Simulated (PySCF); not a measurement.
CH2O2 (triplet)

```csv
atom,x (Å),y (Å),z (Å)
C,0.2632,-0.3728,-0.4300
O,1.1067,-0.0793,0.5649
O,-1.0411,-0.6202,-0.2711
H,1.2710,0.8762,0.6122
H,-1.5738,0.1593,-0.4969
```

Geometry: PBE0-D3(BJ)/def2-SVP.

All numbers below come from UKS B3LYP, IGLO-III on C O, pcH-1 on H, non-relativistic, mean-field spin-orbit, GIAO in PySCF.

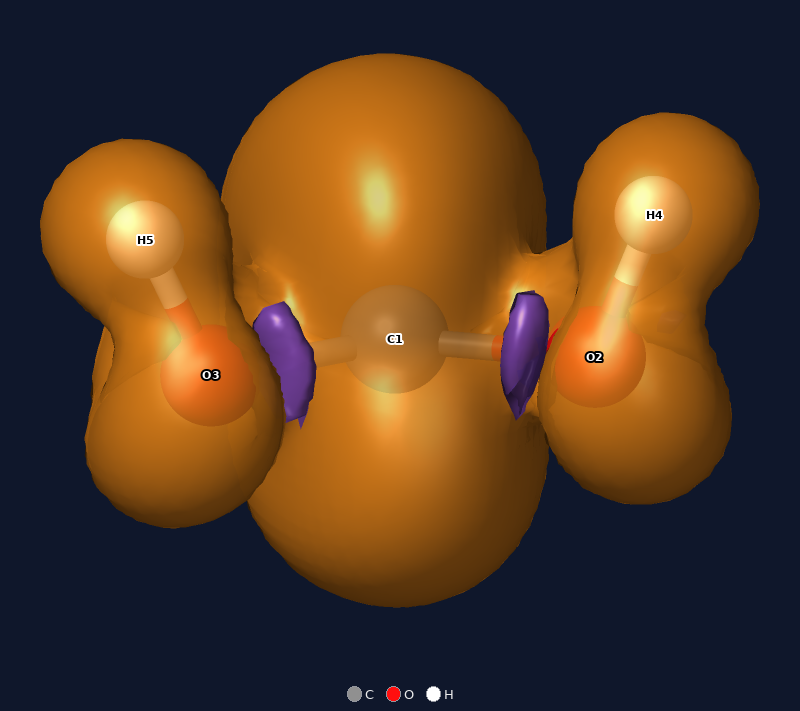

Figure 1. Isosurfaces of the spin density at +0.015 (orange) and −0.015 e/Å³ (purple), seen at a tilt.

### Where is the unpaired spin?

The unpaired spin (2 electrons) lies mostly on C1 (about 1.4), O2 (about 0.2) and O3 (about 0.2), in electrons by Hirshfeld's partition.

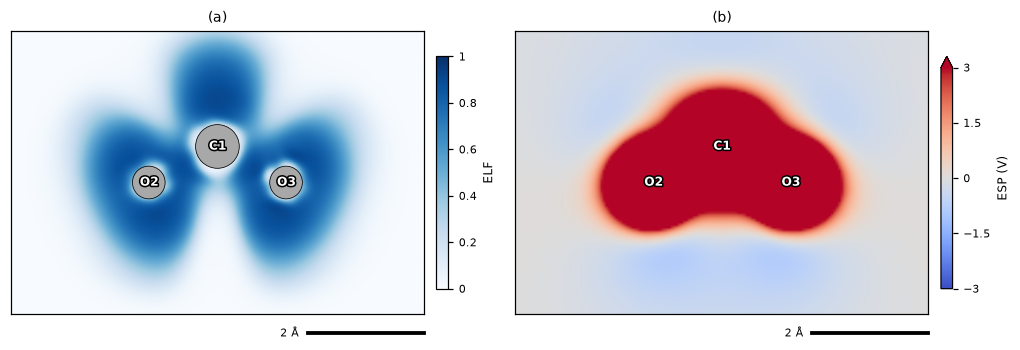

Figure 2. (a) electron localisation function; (b) electrostatic potential on the plane of atoms O2, C1 and O3. Grey discs cover the atomic cores in the ELF map.

### Interpret the plot.

The section cuts through C and O sites. C–O (1.34 Å): the ELF peaks at about 0.90 between the atoms: a polar covalent bond. The ELF also peaks beside O2, O3 and C1, away from the bonds: non-bonding electrons, paired or unpaired. In this plane, outside the dense part of the molecule, the potential is most negative (−0.8 V) near O2 and O3.

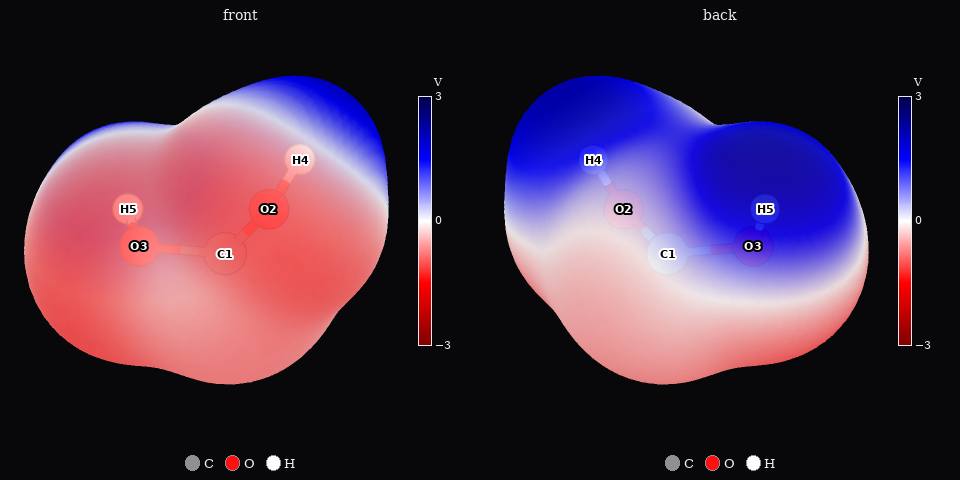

Figure 3. The molecular electrostatic potential painted on the density surface at 0.001 e/bohr³, seen from the front and from behind; the colour scale runs from red (negative) to blue (positive).

### Where is the surface potential most negative and most positive?

The most negative region (about −1.0 V) lies over O2 and O3, the most positive (about +2.2 V) over H4 and H5.

Cost: the PySCF run behind this (5 atoms in its input) took 31 s of wall time on one thread of Arm Neoverse N1, with a peak memory of 0.36 GiB. The host was shared, so the time is rough.
